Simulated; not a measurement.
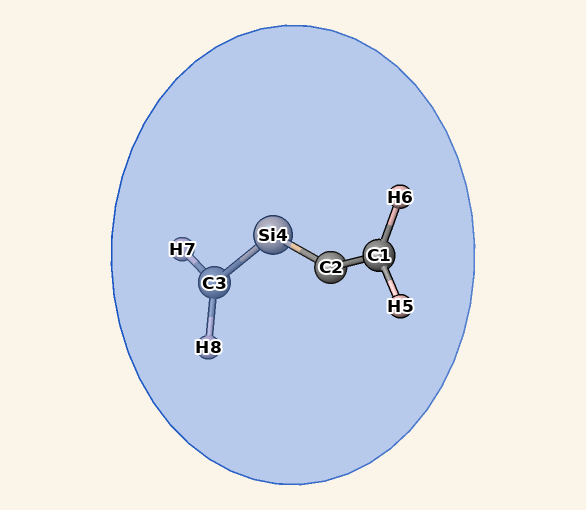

A disc through the centre of mass is drawn in. Depth is shown by fading: the farther an atom, the more it takes the colour of the background. Computed geometry: PBE-D4/def2-SVP optimisation. No frequency run is at hand to confirm it as a minimum.

### Is the plane of the disc a mirror plane of the structure?

No. The point group is Cs, with 1 mirror plane, and this plane isn't one of its mirror planes.

The run behind this (8 atoms in its input) took 26 s on 2 threads of Arm Neoverse V1. The host was shared, so the time is rough. The program was a development build.
